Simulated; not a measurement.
**GeH2O2 (SMILES [OH][Ge][OH]): density, localisation and related maps**

| atom | x (Å) | y (Å) | z (Å) |
| --- | --- | --- | --- |
| Ge | -0.3750 | -0.5187 | -1.4122 |
| O | 0.9828 | -0.1530 | -0.2903 |
| O | -1.0830 | 1.1065 | -1.3287 |
| H | 1.5757 | -0.8918 | -0.1310 |
| H | -0.5802 | 1.6901 | -0.7483 |

Geometry: PBE0-D4/def2-TZVP.

Theory: isolated molecule in a Gaussian basis; Kohn-Sham density functional theory, functional PBE0.

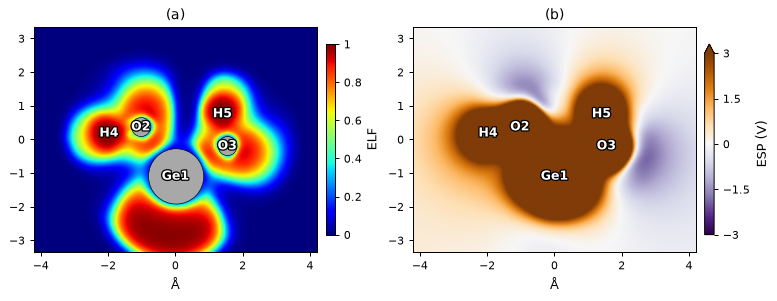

Figure 1. (a) electron localisation function; (b) electrostatic potential on the molecular plane. Grey discs cover the atomic cores in the ELF map.

> Read the bonding off the picture.

The section cuts through Ge, O and H sites.
Ge–O (1.77 Å): the ELF peaks at about 0.85 in the valence shell of O, 0.6 Å from its nucleus, and is about 0.30 at the midpoint.
O–H (0.96 Å): the ELF climbs to about 1 towards the hydrogen, as it does in any bond to H; a covalent bond by its length.
The ELF also peaks beside O3 and O2, away from the bonds: lone-pair regions.
In this plane, outside the dense part of the molecule, the potential is most negative (−1.9 V) near O3.

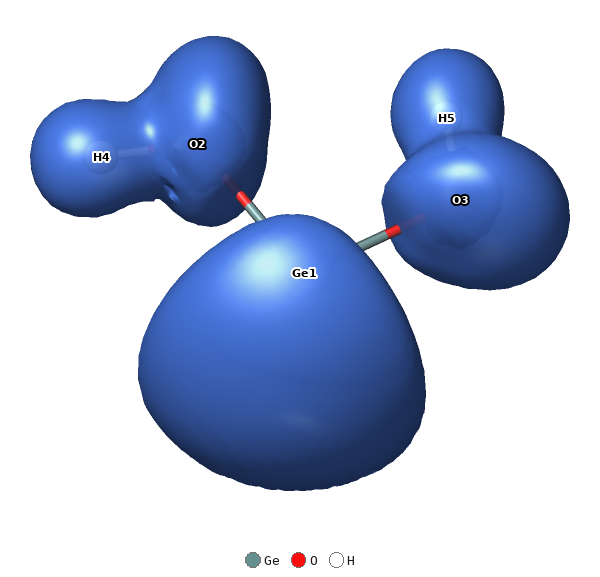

Figure 2. Isosurface of the electron localisation function at 0.75 (blue), seen at an oblique angle. Core shells and regions of very low density are left out.

> What do the ELF domains correspond to?

The surface consists of one lobe on Ge, pointing away from the bonds (lone pairs) and two joined regions spread over several atoms (H, O), in which their bonds and any lone pairs are merged.

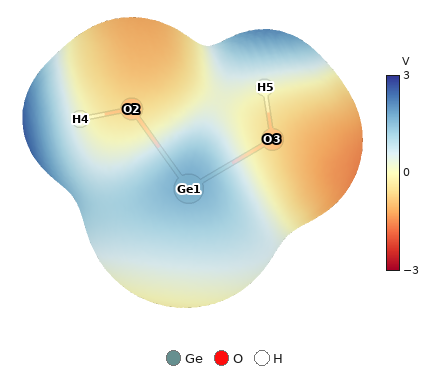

Figure 3. The molecular electrostatic potential painted on the density surface at 0.002 e/bohr³, seen across its widest extent; red is negative and blue positive.

> Describe the electrostatic potential map.

The most negative region (about −1.5 V) lies over O3, the most positive (about +2.5 V) over H4. O3 is a likely acceptor of a hydrogen bond.

> How polar is the molecule by this calculation?

Its dipole moment is 1.91 D.

The run behind this (5 atoms in its input) took 7.8 s on 2 threads of AMD EPYC (Zen 3). The command was `dft run input.yaml --threads 2 --pin off --max-ram 4350MiB --events-out events.jsonl --progress --plain --runs-dir runs`. The host was shared with other jobs. The program was a development build.
